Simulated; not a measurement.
**Run report: K, single-point calculation**

The run: single-point calculation of K (Fd-3m, 2 atoms in the cell). Method and program: DFT, LDA, plane waves, PAW, no spin polarisation.

Figures and captions count atoms from 1; the log counts them from 0 in places.

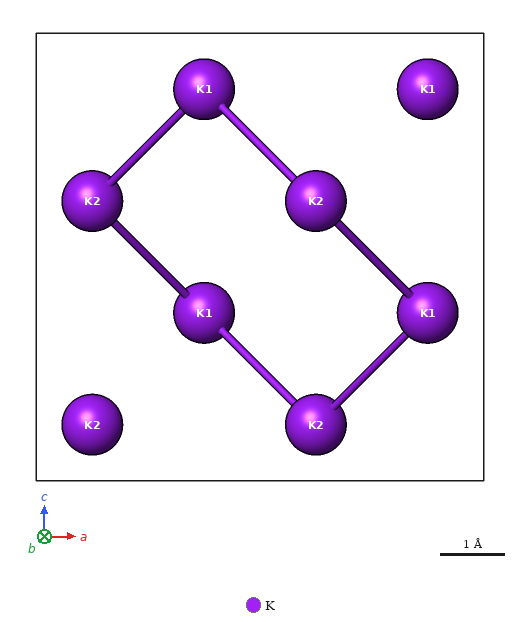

*The input geometry (ball-and-stick view of the cell 4 times as large as that of the calculation, set on its symmetry axes, along the b axis; atoms are numbered from 1 in the order of the input). An atom can appear more than once, as a periodic image.*

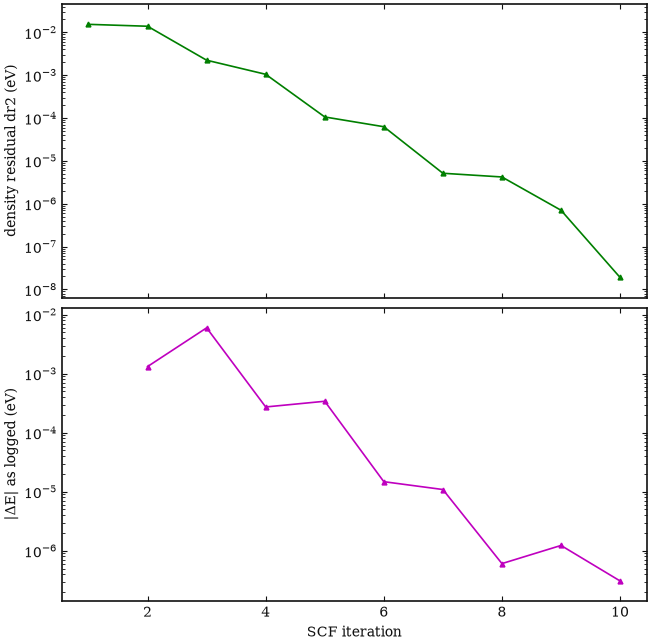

*Convergence of the self-consistent field: density residual dr2 and size of the energy change against the SCF iteration.*

The residual falls at every step.

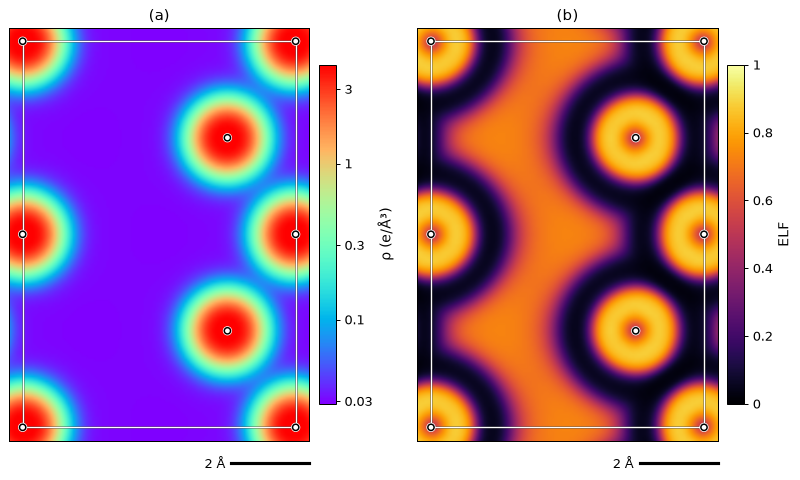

*(a) valence pseudo-density; (b) ELF on the (101) plane of the conventional cell. Circles mark the nuclei in the plane (K).*

The section cuts through K sites. K–K (3.03 Å): the density is about 0.07 e/Å³ at the midpoint; the ELF is about 0 at the midpoint (no localised pair between them). Away from the nuclei the density in this plane falls to 0.03 e/Å³ at its lowest.The strong features right at K lie inside the PAW spheres (semicore, d or f shells) and say nothing about bonding. In a PAW calculation such maps are meaningful between the atoms, not at the nuclei.

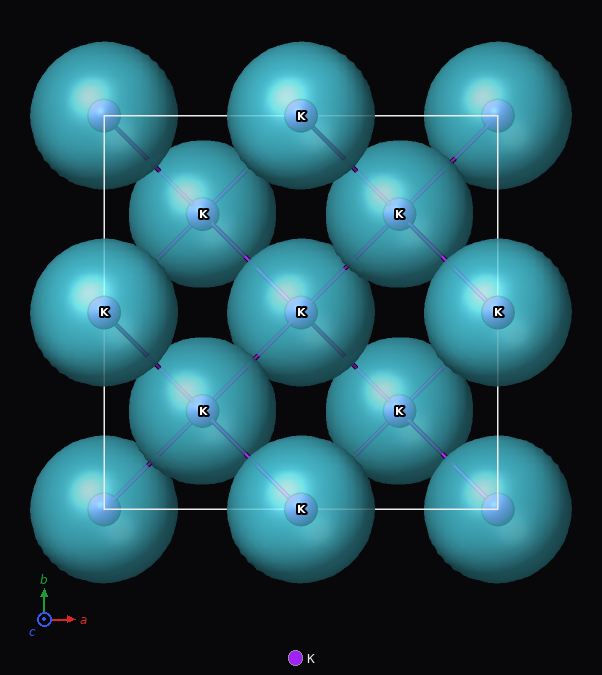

*Isosurface of the valence charge density (pseudo) at 0.1 e/Å³ (cyan), seen along the c axis. Sticks mark near contacts. The outline is the cell set on symmetry axes.*

At this value the density breaks into separate islands; it holds about 85 % of the electrons treated as valence (semicore included). It is pinched off along the K–K (3.03 Å) contacts. On the grid the lowest density along these lines, outside the cores, is 0.07 e/Å³ (K–K, 3.03 Å).

The input and output of the run follow.

## Input file
```yaml
crystal:
  lattice:
    - [0.0, 3.4993585424, 3.4993585424]
    - [3.4993585424, 0.0, 3.4993585424]
    - [3.4993585424, 3.4993585424, 0.0]
  atoms:
    - { symbol: K, position: [-0.125, -0.125, -0.125] }
    - { symbol: K, position: [0.125, 0.125, 0.125] }
kpoints:
  mp_grid: { grid: [9, 9, 9] }
  band_path:
    path:
      - [0.0, 0.0, 0.0]
      - [0.5, 0.0, 0.5]
      - [0.625, 0.25, 0.625]
      - [0.375, 0.375, 0.75]
      - [0.0, 0.0, 0.0]
      - [0.5, 0.5, 0.5]
      - [0.5, 0.25, 0.75]
      - [0.5, 0.0, 0.5]
    npoints: 8
scf:
  occupations: { method: fermi_dirac, width: 0.08 }
  mixing: { algorithm: broyden, beta: 0.1, ndim: 8 }
hamiltonian:
  xc: lda
  pseudopotentials: { kind: paw }
output:
  forces: true
  stress: true
  eigenvalues: true
  populations: true
  write_density: true
  write_potential: true
  elf: true
  volumetric_format: npy
accuracy: medium
```

Launch command:
```bash
dft run input.yaml --threads 1 --pin off --max-ram 2048MiB --backend cpu --events-out ev --progress --plain --runs-dir out
```

## Output
```
Engine: dft, x86_64-unknown-linux-gnu
Pseudopotentials: kind: paw
Pseudopotential: K, paw, valence charge 9, recommended cutoff 420 eV (normal), K.paw
Functional definition: SPW92
  exchange = slater_x
  correlation = pw_c
Crystal: 2 atoms, lattice volume = 85.703 Å³
Basis set: ecut = 420 eV, 1687 PW (Γ)
Bands: 13, of which v1, the nominal top of the filled ones, is band 9 counted from 1 (8 counted from 0)
Symmetry: 48 space group operations
Space group: Fd-3m (ITA 227), of the structure as read, at distance tolerance 4.4e-5 Å
k-points: 35 of 729
Non-local potential: K, projectors of the file, l = 0: 3, l = 1: 2, l = 2: 2
PAW form: soft (Blöchl's): semilocal exchange-correlation on the pseudo side does not see the compensation charge
PAW frozen core: K, regenerated for the run's functional, and the local potential with it (the file was generated under x = pbe(κ = 0.804, μ = 0.2195149727645171), c = pbe(β = 0.06672455060314922))
PAW one-centre angular grid: K, 110 points (default); XC on 64 Gauss nodes
Initial density: superposition of atomic densities (neutral atoms: chi_scale 0, normalization atom), corrected by the library's trained network
Initial wavefunctions: pseudopotential atomic-orbital guess
Functional: x = slater, c = lda
SCF iter   1: F=—  HF=-2991.132141 eV  |F-HF|=—  |Δ(HF+E_count)|=         —  Δρ=4.57e-3  dr2=1.54e-2  ethr=1.77e-3  ⟨swp⟩=5.3  Hψ=2694  notcnv=0
preconditioner: auto → Kerker (q_TF=auto, 2.103 Å⁻¹)  [metal: Δε(μ)=0.037 eV  Ē_g=2.859 eV  σ=0.080 eV  W_gap=0.12  n_scr=14 (ndim 8)  ℏωp=5.7 eV  f_vac=0.000  D(μ)=1.46/eV (n_scr^D=8)]
SCF iter   2: F=—  HF=-2991.130819 eV  |F-HF|=—  |Δ(HF+E_count)|=   1.32e-3  Δρ=4.27e-3  dr2=1.39e-2  ethr=8.56e-5  ⟨swp⟩=1.0  Hψ=735  notcnv=0  κ⁻¹=1.0e0(r=1)
SCF iter   3: F=—  HF=-2991.124834 eV  |F-HF|=—  |Δ(HF+E_count)|=   5.98e-3  Δρ=2.35e-3  dr2=2.24e-3  ethr=7.75e-5  ⟨swp⟩=2.0  Hψ=840  notcnv=0  κ⁻¹=3.4e-4(r=2)
SCF iter   4: F=—  HF=-2991.124561 eV  |F-HF|=—  |Δ(HF+E_count)|=   2.73e-4  Δρ=1.03e-3  dr2=1.05e-3  ethr=1.25e-5  ⟨swp⟩=2.0  Hψ=702  notcnv=0  κ⁻¹=2.8e-4(r=3)
SCF iter   5: F=—  HF=-2991.124221 eV  |F-HF|=—  |Δ(HF+E_count)|=   3.41e-4  Δρ=3.95e-4  dr2=1.06e-4  ethr=5.82e-6  ⟨swp⟩=2.6  Hψ=645  notcnv=0  κ⁻¹=2.8e-6(r=4)
SCF iter   6: F=—  HF=-2991.124206 eV  |F-HF|=—  |Δ(HF+E_count)|=   1.48e-5  Δρ=4.04e-4  dr2=6.27e-5  ethr=5.91e-7  ⟨swp⟩=1.1  Hψ=460  notcnv=0  κ⁻¹=1.3e-6(r=5)
SCF iter   7: F=—  HF=-2991.124195 eV  |F-HF|=—  |Δ(HF+E_count)|=   1.09e-5  Δρ=1.37e-4  dr2=5.14e-6  ethr=3.48e-7  ⟨swp⟩=2.0  Hψ=665  notcnv=0  κ⁻¹=2.5e-8(r=6)
SCF iter   8: F=—  HF=-2991.124196 eV  |F-HF|=—  |Δ(HF+E_count)|=   6.06e-7  Δρ=9.16e-5  dr2=4.21e-6  ethr=2.86e-8  ⟨swp⟩=2.6  Hψ=760  notcnv=0  κ⁻¹=2.3e-9(r=7)
SCF iter   9: F=—  HF=-2991.124195 eV  |F-HF|=—  |Δ(HF+E_count)|=   1.23e-6  Δρ=3.27e-5  dr2=7.04e-7  ethr=2.34e-8  ⟨swp⟩=2.0  Hψ=738  notcnv=0  κ⁻¹=1.3e-9(r=8)
SCF iter  10: F=-2991.124194 eV  HF=-2991.124194 eV  |F-HF|=9.81e-9  |Δ(HF+E_count)|=   3.08e-7  Δρ=7.29e-6  dr2=1.90e-8  ethr=5.56e-10  ⟨swp⟩=5.7  Hψ=2634  notcnv=0
SCF 1 converged in 10 iterations: F = -2991.124194 eV  dr2 = 1.90e-8
  greatest PAW one-centre occupation: 0.986 electrons in one spin orbital (limit 2), on the K atom at site 1 (counted from 0), in its partial waves of l = 0
NSCF: frozen V_eff on 57 k-points
SCF converged after 10 iterations
Stability not checked: this state was not tested for a lower state beside it, because the mixer in use, unlike msr1, does not test its closes by its own steps (another_mixer; see scf.mixing.algorithm and scf.lower_state_search)
Free energy (F): -2991.124194 eV
Harris-Foulkes:  -2991.124194 eV  (|F-HF|=9.81e-9)
Internal energy: -2991.091633 eV  (E = F + TS)
E sigma→0 (E₀):  -2991.107914 eV
Entropy (-TS):   -0.032561 eV (-16.280 meV/atom)
Fermi energy:    4.440485 eV
--- Per-component energies (eV) ---
  E_band       = -248.690030
  E_kinetic    = 507.444964
  E_local      = -1364.613465  (includes V_loc(G=0)·N_el)
  E_nonlocal   = 32.184015
  E_hartree    = 481.771329
  E_xc         = -264.861127
  E_vxc        = -325.633178  (∫ρ·V_xc dr)
  E_paw        = -1485.795448  (= ΣΔE_a)
  E_vpaw       = -61.620321  (= ΣTr[D̂ρ^β])
  E_aug_tail   = -0.000006  (compensation charges beyond the density's cutoff)
  E_ewald      = -897.736896
  E_core_change = 0.515000  (= ΣΔE_core)
  E_smearing   = -0.032561  (= −TS)
  E_closure    = -0.000000  (closes the sum)
  Σ components = -2991.124194   (vs F -2991.124194, Δ=0.00e0)
--- Forces (eV/Å), atoms counted from 1 ---
  atom   1  K     -0.00000000     0.00000000    -0.00000000
  atom   2  K     -0.00000000     0.00000000    -0.00000000
  max |Σ_I F_I| component: 8.67e-19 eV/Å
--- Stress (GPa, compression-positive) ---
        3.883379      -0.000000      -0.000000
        0.000000       3.883379      -0.000000
       -0.000000       0.000000       3.883379
  P = ⅓ Tr σ = 3.8834 GPa (38.834 kbar)
--- Band table (eV; the first three rows and the last of 35) ---
  k-point 0: bands = ["-28.4101", "-27.9778", "-12.2536", "-12.2536", "-12.2536", "-11.5679", "-11.5679", "-11.5679", "1.6477", "6.8014", "6.8014", "7.3344", "7.3344"]
  k-point 1: bands = ["-28.4006", "-27.9877", "-12.2667", "-12.2667", "-12.2589", "-11.5669", "-11.5541", "-11.5541", "1.7940", "6.6396", "6.6396", "7.2090", "7.5902"]
  k-point 2: bands = ["-28.3743", "-28.0152", "-12.2978", "-12.2978", "-12.2738", "-11.5623", "-11.5214", "-11.5214", "2.2142", "6.4512", "6.4512", "6.5931", "7.5199"]
  k-point 34: bands = ["-28.2252", "-28.1678", "-12.4714", "-12.4445", "-11.9884", "-11.8536", "-11.3771", "-11.3573", "4.3798", "4.7373", "5.8099", "6.4694", "7.3399"]
--- Löwdin populations: 2 sites ---
  site symbol       q [e]
     0      K      8.8338
     1      K      8.8338
  spilling = 0.018467 (of n_electrons = 18.000000)
```

## File populations.tsv
```
# site	symbol	l	j	q
# orbitals = lowdin
# n_electrons = 18.000000
# spilling = 0.018467
0	K	0_3S	-	1.976207
0	K	0_4S	-	0.870328
0	K	1_3P	-	5.987265
1	K	0_3S	-	1.976207
1	K	0_4S	-	0.870328
1	K	1_3P	-	5.987265
```

## File rho_z.tsv
```
# z_ang	rho[e/angstrom^3]
# format = dft-planar-average/11
# lattice	0.000000000	3.499358542	3.499358542
# lattice	3.499358542	0.000000000	3.499358542
# lattice	3.499358542	3.499358542	0.000000000
# sites	2
# site	19	-0.874839636	-0.874839636	-0.874839636
# site	19	0.874839636	0.874839636	0.874839636
0.000000	3.804004e-1
0.137468	3.819241e-1
0.274936	3.846748e-1
0.412403	3.848360e-1
0.549871	3.792341e-1
0.687339	3.656813e-1
0.824807	3.418282e-1
0.962275	3.057608e-1
1.099742	2.585689e-1
1.237210	2.056837e-1
1.374678	1.548709e-1
1.512146	1.124962e-1
1.649613	8.124213e-2
1.787081	6.040053e-2
1.924549	4.751092e-2
2.062017	3.993016e-2
2.199485	3.567683e-2
2.336952	3.353910e-2
2.474420	3.289019e-2
2.611888	3.353910e-2
2.749356	3.567683e-2
2.886824	3.993016e-2
3.024291	4.751092e-2
3.161759	6.040053e-2
3.299227	8.124213e-2
3.436695	1.124962e-1
3.574162	1.548709e-1
3.711630	2.056837e-1
3.849098	2.585689e-1
3.986566	3.057608e-1
4.124034	3.418282e-1
4.261501	3.656813e-1
4.398969	3.792341e-1
4.536437	3.848360e-1
4.673905	3.846748e-1
4.811373	3.819241e-1
```

## File v_z.tsv
```
# z_ang	v_es[eV]	v_tot[eV]
# format = dft-planar-average/11
# xc	lda
# density_cutoff_ev	1680
# datasets	K=:simpson_from_first_knot:soft:shift=-888019
# lattice	0.000000000	3.499358542	3.499358542
# lattice	3.499358542	0.000000000	3.499358542
# lattice	3.499358542	3.499358542	0.000000000
# sites	2
# site	19	-0.874839636	-0.874839636	-0.874839636
# site	19	0.874839636	0.874839636	0.874839636
0.000000	-2.360750e0	-1.170675e1
0.137468	-2.291837e0	-1.161009e1
0.274936	-2.105663e0	-1.134212e1
0.412403	-1.843792e0	-1.094783e1
0.549871	-1.525933e0	-1.045037e1
0.687339	-1.123301e0	-9.823736e0
0.824807	-5.843475e-1	-9.019994e0
0.962275	1.121256e-1	-8.023920e0
1.099742	9.528322e-1	-6.857246e0
1.237210	1.897081e0	-5.570993e0
1.374678	2.874798e0	-4.247282e0
1.512146	3.794239e0	-2.992148e0
1.649613	4.568517e0	-1.908071e0
1.787081	5.152746e0	-1.053226e0
1.924549	5.563729e0	-4.187753e-1
2.062017	5.851557e0	4.251353e-2
2.199485	6.047128e0	3.615984e-1
2.336952	6.161392e0	5.500537e-1
2.474420	6.199051e0	6.125211e-1
2.611888	6.161392e0	5.500537e-1
2.749356	6.047128e0	3.615984e-1
2.886824	5.851557e0	4.251353e-2
3.024291	5.563729e0	-4.187753e-1
3.161759	5.152746e0	-1.053226e0
3.299227	4.568517e0	-1.908071e0
3.436695	3.794239e0	-2.992148e0
3.574162	2.874798e0	-4.247282e0
3.711630	1.897081e0	-5.570993e0
3.849098	9.528322e-1	-6.857246e0
3.986566	1.121256e-1	-8.023920e0
4.124034	-5.843475e-1	-9.019994e0
4.261501	-1.123301e0	-9.823736e0
4.398969	-1.525933e0	-1.045037e1
4.536437	-1.843792e0	-1.094783e1
4.673905	-2.105663e0	-1.134212e1
4.811373	-2.291837e0	-1.161009e1
```

## Summary

```csv
quantity,value
outcome,converged
space group (tolerance 0.01 Å),Fd-3m (227)
electrons treated,18
free energy,−2991.1242 eV
Fermi energy,4.440 eV
pressure,3.88 GPa
largest force (length of the vector),under 0.001 eV/Å
hardware,"1 thread of AMD EPYC (Zen 3), 32 GiB of memory available, shared host"
wall time,3.7 s
peak memory,0.38 GiB
```

## Notes

Settings chosen away from the usual ones: accuracy = "medium", scf.mixing.algorithm = "broyden", scf.mixing.beta = 0.1, scf.mixing.ndim = 8.
